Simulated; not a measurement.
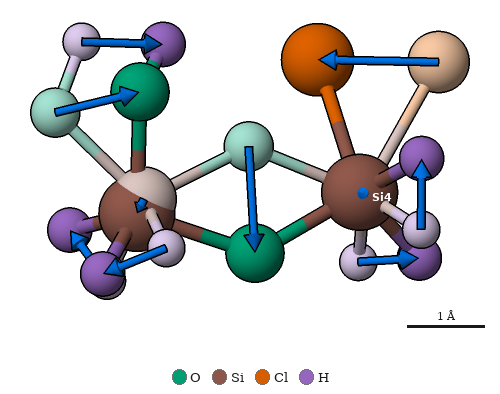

This is a relaxation of Si2H5O2Cl (coarse preliminary run). The starting structure is drawn faded, the final one solid; blue arrows show the displacements, at their true length. The two geometries are superimposed by the best rigid fit.

A ball-and-stick model, seen at a tilt.

The start comes from a force field.

These are results of an electronic-structure code, RKS PBE-D4/def2-SVP, not measurements. (force threshold 0.03 eV/Å; at most 200 steps)

### What happened in the run?

The largest move after the best rigid fit is that of the Cl atom, 1.61 Å. Largest moves by element: Cl 1.61 Å, O 1.42 Å, H 1.08 Å, Si 0.21 Å. Among the contacts that change: H–Si 1.421 → 1.496 Å, H–O 1.039 → 0.977 Å, O–Si 1.696 → 1.659 Å, O–Si 1.663 → 1.694 Å. Among the angles between lasting bonds that change: O–Si–Cl 101.2° → 108.8°, H–Si–H 116.7° → 112.1°, H–Si–H 108.0° → 112.1°. Among other motions, groups turn about O–Si by about 160°, O–Si by about 150°, O–Si by about 60°. The energy falls by 0.450 eV in 32 accepted moves (37 points after the start). Largest force component: 3.1 eV/Å at the start, 0.029 eV/Å at the end. The line search rejected the trial steps at points 3, 11, 15, 30, 31 of the run, counted from 0. The forces were under the threshold at step 26 (counted from 0), but the run went on from there. The run took roughly 2.4 core-minutes on a shared host.
